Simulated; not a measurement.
## Ti2NCl2 MXene bilayer (AB) in a perpendicular field

Aim: how the Ti2NCl2 MXene bilayer (AB) screens a field along its normal, and what the field does to its bands. A positive field points along +c.

Method: plane-wave DFT, PBE-D3(BJ), built-in PAW.

### 1. Set-up

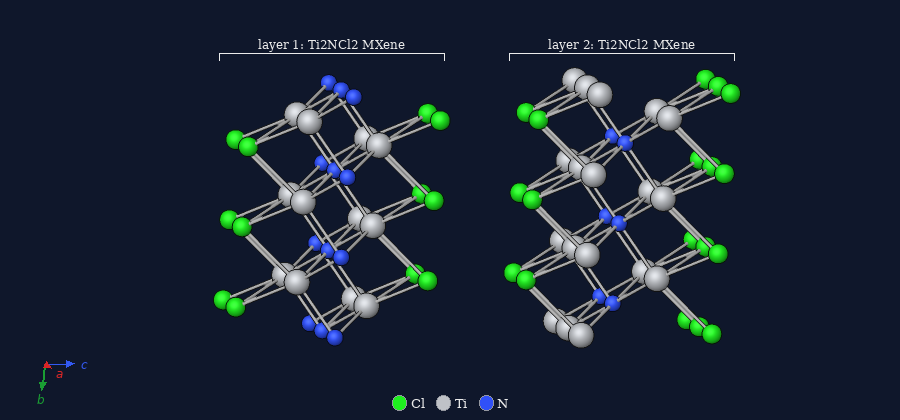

The cell as given, from the side, with the c axis across the page (chlorine green, titanium light grey, nitrogen blue). 2×3×1 cells are drawn. Bonds to atoms that aren't drawn are left out. Some periodic images of atoms are drawn too.

The cell holds 10 atoms: 4 Cl, 4 Ti and 2 N. Its edges and angles: a = 3.029 Å, b = 3.029 Å, c = 60.601 Å, α = 90.0°, β = 90.0°, γ = 120.0°. Regions: layer 1: Ti2NCl2 MXene, 5 atoms (2 Cl, 2 Ti and 1 N); layer 2: Ti2NCl2 MXene, 5 atoms (2 Cl, 2 Ti and 1 N). Vacuum lies along c.

### 2. Relaxation

The starting cell is a guess, so the in-plane lattice and the atoms are relaxed first, with the slab cut off from its images along the normal.

The input, input.yaml:

```yaml
crystal:
  lattice:
    - [3.02874, 0.0, 0.0]
    - [-1.51437, 2.6229657815, 0.0]
    - [0.0, 0.0, 60.6013324684]
  atoms:
    - { symbol: Cl, position: [0.3333333333, 0.6666666667, 0.37787948] }
    - { symbol: Ti, position: [0.6666666667, 0.3333333333, 0.406431212], spin: 1.0 }
    - { symbol: "N", position: [0.0, 0.0, 0.4261512423] }
    - { symbol: Ti, position: [0.3333333333, 0.6666666667, 0.4458712726], spin: 1.0 }
    - { symbol: Cl, position: [0.6666666667, 0.3333333333, 0.4744230046] }
    - { symbol: Cl, position: [0.6666666667, 0.3333333333, 0.5255769954] }
    - { symbol: Ti, position: [0.0, 0.0, 0.5541287274], spin: -1.0 }
    - { symbol: "N", position: [0.3333333333, 0.6666666667, 0.5738487577] }
    - { symbol: Ti, position: [0.6666666667, 0.3333333333, 0.593568788], spin: -1.0 }
    - { symbol: Cl, position: [0.0, 0.0, 0.62212052] }
  periodic: [true, true, false]
magnetization:
  spin_polarized: true
kpoints:
  mp_grid: { grid: [12, 12, 1] }
hamiltonian:
  xc: pbe
  dispersion: d3bj
scf:
  occupations: { method: fermi_dirac, width: 0.05 }
  convergence: { dr2_threshold: 1.0e-09 }
relax:
  f_tol: 0.004
  max_steps: 90
  cell: {}
output:
  write_potential: true
  write_density: true
  volumetric_format: npy
```

The run is started by

```
$ dft run input.yaml --threads 4 --pin off --max-ram 12288MiB --backend cpu --events-out ev --progress --plain --runs-dir out
```

Numbers of over 12 decimals in the logs are rounded to 6 here.

What it wrote:

```text
Warning: relax.cell: scf.convergence.dr2_threshold = 1e-9 eV is looser than the 1.6257358084e-10 eV advised for a relaxation that steers and ends on the stress (1e-10 eV for each atom of the cell: 10, times the square of relax.cell.stress_2d_tol = 0.05 N/m over 24.8 Å (the atoms' height at the walk's start and 5 Å past either face), 2.016e-2 GPa, over a crystal's default 0.05). What an SCF threshold leaves in a stress goes as its square root, and in the free energy as the threshold itself, and one threshold admits the most on a small cell: [figures from the program's tests cut] Set scf.convergence.dr2_threshold to 1.6257358084e-10 eV or tighter. [rest of the remark cut]
Engine: dft, x86_64-unknown-linux-gnu
Pseudopotentials: kind: paw
Pseudopotential: Cl, paw, valence charge 7, recommended cutoff 420 eV (normal), Cl.paw
Pseudopotential: Ti, paw, valence charge 12, recommended cutoff 420 eV (normal), Ti.paw
Pseudopotential: N, paw, valence charge 5, recommended cutoff 420 eV (normal), N.paw
Functional definition: PBE
  parameter kappa = 0.804
  parameter beta = 0.066725
  exchange = pbe_x(kappa = kappa, mu = beta*pi^2/3)
  correlation = pbe_c(beta = beta)
Crystal: 10 atoms, lattice volume = 481.434 Å³
Basis set: ecut = 420 eV, 9287 PW (Γ), exchange–correlation on 48×48×864 points (8 copies of the dense FFT grid, shifted against one another)
Bands: 55, of which v1, the nominal top of the filled ones, is band 43 counted from 1 (42 counted from 0)
Symmetry: 6 space group operations
Space group: P3m1 (ITA 156), of the structure as read, at distance tolerance 7.8e-5 Å
Magnetic group: BNS 164.87 (UNI 1317), of the structure as read, at distance tolerance 7.8e-5 Å
k-points: 19 of 144 (time reversal used)
Non-local potential: Cl, projectors of the file, l = 0: 2, l = 1: 2, l = 2: 2
Non-local potential: Ti, projectors of the file, l = 0: 3, l = 1: 2, l = 2: 3, l = 3: 1
Non-local potential: N, projectors of the file, l = 0: 2, l = 1: 2, l = 2: 1
PAW form: soft (Blöchl's): semilocal exchange-correlation on the pseudo side does not see the compensation charge
PAW one-centre angular grid: Cl, 110 points (default); XC on 64 Gauss nodes
PAW one-centre angular grid: Ti, 590 points (default); XC on 64 Gauss nodes
PAW one-centre angular grid: N, 110 points (default); XC on 64 Gauss nodes
Initial density: superposition of atomic densities (neutral atoms: chi_scale 0, normalization atom)
Starting moments: Σ|m| = 4 μB on 4 of 10 sites
Starting magnetic order: antiferromagnet; an inversion exchanges its spin sublattices: spin-degenerate at every k-point
Initial wavefunctions: pseudopotential atomic-orbital guess
Functional: x = pbe(κ = 0.804, μ = 0.219515), c = pbe(β = 0.066725)
SCF iter   1: F=—  HF=-15110.499955 eV  |F-HF|=—  |Δ(HF+E_count)|=         —  Δρ=3.16e-2 (↑3.16e-2 ↓3.16e-2)  dr2=3.50e1  dr2_m=5.70e-1  M=-0.000 μB ∫|m|=2.152 μB  β_m=0.30  ethr=3.10e-3  ⟨swp⟩=10.8  Hψ=12784  notcnv=0
Mixer restart at iter 1: flushing history
preconditioner: auto → LDOS  [metal: Δε(μ)=0.019 eV  Ē_g=9.923 eV  σ=0.050 eV  W_gap=0.10  n_scr=38 (ndim 8)  ℏωp=12.4 eV  f_vac=0.698  D(μ)=3.99/eV (n_scr^D=22)]
spin=Collinear: LDOS preconditioning applied to the charge; magnetization (m = ρ↑ − ρ↓) channel mixes plain (no charge-response kernel on spin).
SCF iter   2: F=—  HF=-15106.131261 eV  |F-HF|=—  |Δ(HF+E_count)|=    4.37e0  Δρ=2.19e-2 (↑2.18e-2 ↓2.19e-2)  dr2=1.46e1  dr2_m=3.63e-1  M=-0.000 μB ∫|m|=1.883 μB  β_m=0.55  ethr=3.10e-3  ⟨swp⟩=3.4  Hψ=4474  notcnv=0  defer=84
SCF iter   3: F=—  HF=-15103.156011 eV  |F-HF|=—  |Δ(HF+E_count)|=    2.98e0  Δρ=5.67e-3 (↑5.66e-3 ↓5.67e-3)  dr2=1.28e-1  dr2_m=9.85e-2  M=-0.000 μB ∫|m|=1.062 μB  β_m=0.55  ethr=3.10e-3  ⟨swp⟩=4.4  Hψ=5005  notcnv=0  defer=62
SCF iter   4: F=—  HF=-15103.402929 eV  |F-HF|=—  |Δ(HF+E_count)|=         —  Δρ=5.47e-3 (↑5.47e-3 ↓5.47e-3)  dr2=1.45e-2  dr2_m=1.27e-1  M=0.000 μB ∫|m|=0.375 μB  β_m=0.55  ethr=1.49e-4  ⟨swp⟩=5.2  Hψ=6007  notcnv=0  defer=32
SCF iter   5: F=—  HF=-15103.398626 eV  |F-HF|=—  |Δ(HF+E_count)|=   4.30e-3  Δρ=2.77e-3 (↑2.77e-3 ↓2.77e-3)  dr2=9.11e-3  dr2_m=3.17e-2  M=0.000 μB ∫|m|=0.224 μB  β_m=0.76  ethr=1.69e-5  ⟨swp⟩=3.2  Hψ=4688  notcnv=0  defer=32
SCF iter   6: F=—  HF=-15103.401885 eV  |F-HF|=—  |Δ(HF+E_count)|=   3.26e-3  Δρ=5.50e-4 (↑5.50e-4 ↓5.31e-4)  dr2=5.27e-3  dr2_m=3.81e-4  M=0.000 μB ∫|m|=0.040 μB  β_m=0.71  ethr=1.06e-5  ⟨swp⟩=4.5  Hψ=5277  notcnv=0  defer=33
SCF iter   7: F=—  HF=-15103.400897 eV  |F-HF|=—  |Δ(HF+E_count)|=   9.88e-4  Δρ=1.97e-4 (↑1.52e-4 ↓1.97e-4)  dr2=1.23e-4  dr2_m=1.20e-4  M=-0.000 μB ∫|m|=0.022 μB  β_m=0.78  ethr=6.13e-6  ⟨swp⟩=3.2  Hψ=4064  notcnv=0  defer=33
SCF iter   8: F=—  HF=-15103.401003 eV  |F-HF|=—  |Δ(HF+E_count)|=   1.06e-4  Δρ=8.75e-5 (↑8.75e-5 ↓2.76e-5)  dr2=8.65e-5  dr2_m=6.79e-6  M=-0.000 μB ∫|m|=0.005 μB  β_m=0.71  ethr=1.43e-7  ⟨swp⟩=3.6  Hψ=4911  notcnv=0  defer=34
SCF iter   9: F=—  HF=-15103.400992 eV  |F-HF|=—  |Δ(HF+E_count)|=   1.13e-5  Δρ=3.89e-5 (↑1.23e-5 ↓3.89e-5)  dr2=5.43e-5  dr2_m=1.34e-6  M=-0.000 μB ∫|m|=0.002 μB  β_m=0.66  ethr=1.01e-7  ⟨swp⟩=2.7  Hψ=3400  notcnv=0  defer=33
SCF iter  10: F=—  HF=-15103.400994 eV  |F-HF|=—  |Δ(HF+E_count)|=   1.62e-6  Δρ=2.29e-5 (↑1.22e-5 ↓2.29e-5)  dr2=2.00e-5  dr2_m=2.68e-7  M=-0.000 μB ∫|m|=0.001 μB  β_m=0.53  ethr=6.31e-8  ⟨swp⟩=1.5  Hψ=2585  notcnv=0  defer=33
SCF iter  11: F=—  HF=-15103.400993 eV  |F-HF|=—  |Δ(HF+E_count)|=   9.98e-7  Δρ=5.90e-6 (↑4.21e-6 ↓5.90e-6)  dr2=1.98e-7  dr2_m=8.11e-8  M=-0.000 μB ∫|m|=0.000 μB  β_m=0.62  ethr=2.32e-8  ⟨swp⟩=2.3  Hψ=2813  notcnv=0  defer=33
SCF iter  12: F=—  HF=-15103.400993 eV  |F-HF|=—  |Δ(HF+E_count)|=   6.08e-8  Δρ=1.76e-6 (↑1.44e-6 ↓1.76e-6)  dr2=4.14e-8  dr2_m=2.63e-9  M=0.000 μB ∫|m|=0.000 μB  β_m=0.69  ethr=2.30e-10  ⟨swp⟩=3.5  Hψ=4955  notcnv=0  defer=34
SCF iter  13: F=—  HF=-15103.400993 eV  |F-HF|=—  |Δ(HF+E_count)|=   2.14e-7  Δρ=6.72e-7 (↑5.43e-7 ↓6.72e-7)  dr2=4.72e-9  dr2_m=6.29e-10  M=0.000 μB ∫|m|=0.000 μB  β_m=0.71  ethr=4.81e-11  ⟨swp⟩=3.3  Hψ=4392  notcnv=0  defer=33
SCF iter  14: F=—  HF=-15103.400993 eV  |F-HF|=—  |Δ(HF+E_count)|=   4.22e-8  Δρ=2.92e-7 (↑2.32e-7 ↓2.92e-7)  dr2=1.27e-9  dr2_m=1.51e-10  M=0.000 μB ∫|m|=0.000 μB  β_m=0.71  ethr=5.49e-12  ⟨swp⟩=3.1  Hψ=4300  notcnv=0  defer=33
SCF iter  15: F=-15103.400993 eV  HF=-15103.400993 eV  |F-HF|=2.04e-9  |Δ(HF+E_count)|=   9.77e-9  Δρ=6.56e-8 (↑6.56e-8 ↓6.19e-8)  dr2=2.69e-10  dr2_m=1.03e-11  M=0.000 μB ∫|m|=0.000 μB  ethr=1.16e-12  ⟨swp⟩=10.6  Hψ=14056  notcnv=0
[...]
relax step   7: F+E_penalty+E_count = -15104.51312984 eV  Δ(F+E_penalty+E_count) = -7.999e-5 eV  max|allowed force component| = 2.986e-3 eV/Å  Δτ_max = 0.0030 Å  P = +0.039 N/m  Ω = 537.024 Å³  energy of the carried Pulay correction = -2.795e-4 eV  fix = [c, alpha, beta]  reactions: c +0.000 N/m  (8 SCF iters, accepted)
iter 1 solved again at ethr=1.05e-7 eV; its pass at ethr=3.10e-3 eV (dr2=9.07e-5 eV) is discarded
SCF iter   1: F=—  HF=-15104.512510 eV  |F-HF|=—  |Δ(HF+E_count)|=         —  Δρ=1.46e-5 (↑1.46e-5 ↓1.46e-5)  dr2=1.15e-7  dr2_m=2.25e-11  M=-0.000 μB ∫|m|=0.000 μB  β_m=0.65  ethr=1.05e-7  ⟨swp⟩=7.4  Hψ=22167  notcnv=0
preconditioner: auto → LDOS  [metal: Δε(μ)=0.028 eV  Ē_g=8.953 eV  σ=0.050 eV  W_gap=0.14  n_scr=34 (ndim 8)  ℏωp=11.8 eV  f_vac=0.712  D(μ)=4.42/eV (n_scr^D=22)]
spin=Collinear: LDOS preconditioning applied to the charge; magnetization (m = ρ↑ − ρ↓) channel mixes plain (no charge-response kernel on spin).
SCF iter   2: F=—  HF=-15104.513183 eV  |F-HF|=—  |Δ(HF+E_count)|=   6.73e-4  Δρ=5.16e-6 (↑5.16e-6 ↓5.16e-6)  dr2=3.22e-8  dr2_m=7.80e-12  M=-0.000 μB ∫|m|=0.000 μB  β_m=0.56  ethr=1.33e-10  ⟨swp⟩=5.5  Hψ=6843  notcnv=0
SCF iter   3: F=—  HF=-15104.513344 eV  |F-HF|=—  |Δ(HF+E_count)|=   1.60e-4  Δρ=2.40e-6 (↑2.40e-6 ↓2.40e-6)  dr2=3.62e-9  dr2_m=3.70e-12  M=-0.000 μB ∫|m|=0.000 μB  β_m=0.63  ethr=3.74e-11  ⟨swp⟩=3.1  Hψ=3806  notcnv=0
SCF iter   4: F=—  HF=-15104.513420 eV  |F-HF|=—  |Δ(HF+E_count)|=   7.63e-5  Δρ=9.86e-8 (↑9.86e-8 ↓9.78e-8)  dr2=2.04e-10  dr2_m=1.04e-12  M=0.000 μB ∫|m|=0.000 μB  β_m=0.61  ethr=4.21e-12  ⟨swp⟩=4.3  Hψ=5027  notcnv=0
SCF iter   5: F=-15104.513420 eV  HF=-15104.513420 eV  |F-HF|=5.81e-8  |Δ(HF+E_count)|=   3.96e-7  Δρ=3.77e-8 (↑3.46e-8 ↓3.77e-8)  dr2=2.06e-10  dr2_m=3.22e-13  M=-0.000 μB ∫|m|=0.000 μB  ethr=1.00e-12  ⟨swp⟩=14.8  Hψ=16792  notcnv=0
the starting moments were not kept: the SCF closed with an absolute magnetisation of 2.1e-6 μB, where they sum to 4 μB in size (4 sites). That is at most 0.1 of that sum. Measured as dr2_m measures the in/out step, that magnetisation stands 4.2e-13 eV from none, at or under the dr2_threshold of 1.0e-9 eV: it is no larger than a step whose dr2_m would equal this threshold.
SCF 8 converged in 5 iterations: F = -15104.513420 eV  dr2 = 2.06e-10
relax step   8: F+E_penalty+E_count = -15104.51342024 eV  Δ(F+E_penalty+E_count) = -2.904e-4 eV  max|allowed force component| = 2.976e-3 eV/Å  Δτ_max = 0.0000 Å  P = +0.039 N/m  Ω = 537.024 Å³  fix = [c, alpha, beta]  reactions: c +0.000 N/m  stress off target by 3.91e-2 N/m on what of the cell is left free  SCF on the basis re-selected at this cell (its energy is not comparable with the rows above)  (5 SCF iters)
basis re-selected at this cell: Δ(F+E_penalty+E_count) = -2.904e-4 eV, ΔP = -0.000 N/m vs the last step (what re-selecting the basis moved, of the pressure what is left beyond the Pulay correction that the steps carried, after the strain that the cell walked since its last selection, with what the two solves' SCF thresholds leave and, on support functions, any second-order correction that the steps lacked; it is no m [...]
WARN: The input density's exchange-correlation potential varies sharply where the density is thin. Do not read a vacuum level from v_tot or v_xc, or from such a field of the output density. On a cell that repeats whose density bears no net charge and no dipole along the vacuum's axis use v_es (v_loc + v_h of the components); under efield.dipole_correction with no amplitude use v_es + v_field, which holds any external [...]
SCF converged after 5 iterations
Magnetization: -0.0000 μB (43.0000 up, 43.0000 down)
Absolute magnetization: 0.0000 μB (∫|ρ↑−ρ↓|, with the PAW one-centre terms)
Spin contamination: 0.0000 ħ² per cell (⟨S²⟩ above its minimum at these occupations)
Per-site moments (μB) at R_I (Å): [(-1.502461195410968e-8, 1.029744), (-2.8886512615635383e-7, 0.869500), (1.3803346587569048e-7, 0.869500), (-2.805535602067714e-7, 0.869655), (-1.2887409599976122e-8, 1.028288), (1.1708087064391115e-8, 1.028288), (2.66092557557371e-7, 0.869655), (-1.4825473007150859e-7, 0.869500), (2.778568131742024e-7, 0.869500), (1.2714997092223838e-8, 1.029744)]
Free energy (F): -15104.513420 eV
Harris-Foulkes:  -15104.513420 eV  (|F-HF|=5.81e-8)
Internal energy: -15104.479558 eV  (E = F + TS)
E sigma→0 (E₀):  -15104.496489 eV
Entropy (-TS):   -0.033862 eV (-3.386 meV/atom)
Fermi energy:    -4.261966 eV
--- Per-component energies (eV) ---
  E_band       = -2039.683715
  E_kinetic    = 2011.503524
  E_local      = -738809.007950  (includes V_loc(G=0)·N_el)
  E_nonlocal   = 235.386418
  E_hartree    = 368185.423921
  E_xc         = -946.628993
  E_vxc        = -1139.979574  (∫ρ·V_xc dr)
  E_paw        = -7081.788890  (= ΣΔE_a)
  E_vpaw       = -708.438941  (= ΣTr[D̂ρ^β])
  E_aug_tail   = 0.000943  (compensation charges beyond the density's cutoff)
  E_ewald      = 361304.019671
  E_disp       = -3.388203  (pairwise vdW)
  E_smearing   = -0.033862  (= −TS)
  E_closure    = 0.000000  (closes the sum)
  Σ components = -15104.513420   (vs F -15104.513420, Δ=0.00e0)
--- Forces (eV/Å), atoms counted from 1 ---
  atom   1  Cl     0.00000000    -0.00000000    -0.00042626
  atom   2  Ti    -0.00000000     0.00000000    -0.00254621
  atom   3  N      0.00000000    -0.00000000    -0.00061243
  atom   4  Ti     0.00000000    -0.00000000     0.00141782
  atom   5  Cl    -0.00000000    -0.00000000     0.00297545
  atom   6  Cl     0.00000000    -0.00000000    -0.00297562
  atom   7  Ti    -0.00000000     0.00000000    -0.00141220
  atom   8  N     -0.00000000     0.00000000     0.00061294
  atom   9  Ti     0.00000000    -0.00000000     0.00254113
  atom  10  Cl    -0.00000000     0.00000000     0.00042656
  max |Σ_I F_I| component: 1.18e-6 eV/Å
--- 2D stress c σ (N/m, compression-positive) ---
        0.039108      -0.000000      -0.000000
       -0.000000       0.039108      -0.000000
       -0.000000      -0.000000       0.000000
  P = ½ c Tr σ = 0.0391 N/m
--- Band table (eV; the first three rows and the last of 38) ---
  k-point 0 ↑: bands = [... 39 lower, -7.1966, -5.0187, -5.0187, -5.0186, -5.0186, -3.8797, -3.8461, -3.0645, ... 8 higher]
  k-point 1 ↑: bands = [... 39 lower, -7.3395, -5.1020, -5.0986, -4.8817, -4.8800, -3.8772, -3.8443, -3.2213, ... 8 higher]
  k-point 2 ↑: bands = [... 39 lower, -7.6420, -5.4145, -5.3992, -4.5551, -4.5514, -3.8729, -3.8381, -3.3180, ... 8 higher]
  k-point 18 ↓: bands = [... 39 lower, -8.8280, -4.3662, -4.3260, -4.3260, -4.2800, -4.2800, -4.2788, -2.4690, ... 8 higher]
  the weakly bound empty levels are not read free of the cell's end (no_gap_told)
--- Relaxed structure (6 steps of the walk, 6 accepted, 2 SCFs on fresh bases) ---
  F+E_penalty+E_count = -15104.51342024 eV   max|allowed force component| = 2.976e-3 eV/Å   (the final SCF, on the basis selected at the relaxed cell)
  cell:  # Å, volume = 537.0238 Å³
    - [3.198824, 6.294375118150499e-18, 0]
    - [-1.599412, 2.770263, 0]
    - [0, 0, 60.6013324684]
  atoms:
    - { symbol: Cl, position: [0.333333, 0.666667, 0.382836] }
    - { symbol: Ti, position: [0.666667, 0.333333, 0.410551] }
    - { symbol: N, position: [-1.6900475732554105e-17, -2.2204460492583932e-17, 0.427317] }
    - { symbol: Ti, position: [0.333333, 0.666667, 0.444096] }
    - { symbol: Cl, position: [0.666667, 0.333333, 0.471724] }
    - { symbol: Cl, position: [0.666667, 0.333333, 0.528276] }
    - { symbol: Ti, position: [-1.644869675359241e-17, -2.2204460492583913e-17, 0.555904] }
    - { symbol: N, position: [0.333333, 0.666667, 0.572683] }
    - { symbol: Ti, position: [0.666667, 0.333333, 0.589449] }
    - { symbol: Cl, position: [-2.143370466317441e-17, -2.22044604925839e-17, 0.617164] }
```

Run time: 3.4 min. Hardware: 4 threads of Intel Xeon Platinum 8488C (Sapphire Rapids), shared host; peak memory 1.7 GiB.

Step by step:

```tsv
step	energy less that of the first step (eV)	largest force component (eV/Å)	volume (Å³)
1	0.0000	1.7111	481.43
2	-0.9974	0.4063	519.22
3	-1.0761	0.3260	537.69
4	-1.0865	0.0244	535.05
5	-1.0865	0.0022	535.82
6*	-1.1121	0.0022	535.82
7	-1.1121	0.0030	537.02
8*	-1.1124	0.0030	537.02
```

Relaxation steps marked * repeat the geometry before them on a plane-wave basis chosen anew for their cell, so energy and pressure can jump there.

Forces are held to the 6 operations that the run works with; a distortion that breaks them can't arise in this run.

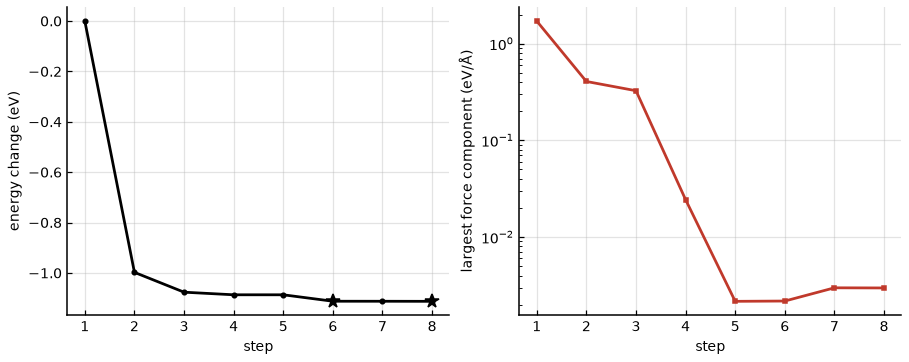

Energy and largest force along the relaxation. Stars mark steps on a basis chosen anew.

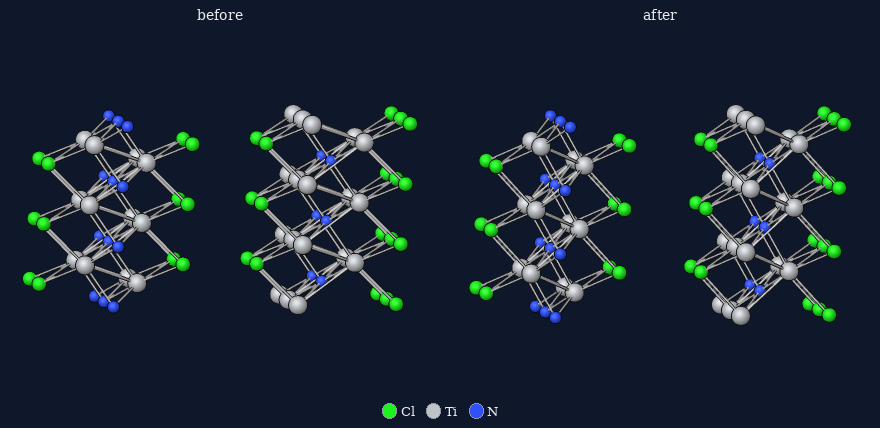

Before and after, at one scale. Bonds to atoms that aren't drawn are left out.

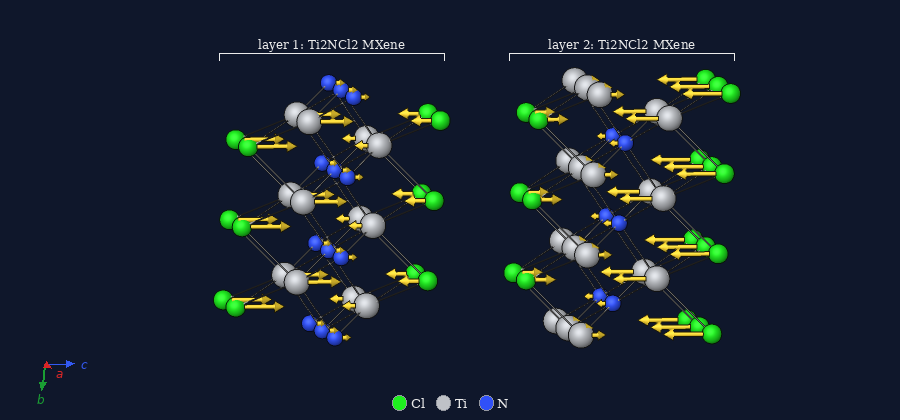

Displacements in the relaxation, exaggerated, measured against the changing cell; the longest in the cell stands for 0.30 Å. Bonds to atoms that aren't drawn are left out. 2×3×1 cells are drawn. Some periodic images of atoms are drawn too.

```tsv
cell as run	before	after	change
a (Å)	3.029	3.199	+5.6 %
b (Å)	3.029	3.199	+5.6 %
```

The atoms that moved most (Å, along periodic axes as changes of fractional coordinates times the final cell, across vacuum about the mean position):

```tsv
atom	dx	dy	dz	length
Cl1	0.000	0.000	0.300	0.300
Cl10	0.000	0.000	-0.300	0.300
Ti2	0.000	0.000	0.250	0.250
Ti9	0.000	0.000	-0.250	0.250
Cl5	0.000	0.000	-0.164	0.164
Cl6	0.000	0.000	0.164	0.164
Ti4	0.000	0.000	-0.108	0.108
Ti7	0.000	0.000	0.108	0.108
```

Numbers from this step:

| Property | Result |
| --- | --- |
| energy at zero smearing | -15104.4965 eV |

The lattice constant a goes from 3.029 to 3.199 Å.

(Part 1 of 4 ends here.)

[Logs are printed without paths, hosts, clocks, repeated set-up lines and the standing remarks that a program may print on its own settings, such as how far it seeks lower states.]

[Hosts, paths, dates, database ids (printed as entryN), source tags and the programs' standing remarks are cut or masked in the printed files.]

[Maps of the electrostatic potential energy from the program leave out the sawtooth potential of an applied field or a dipole correction, so their vacuum need not be flat; planar profiles and work functions include it.]
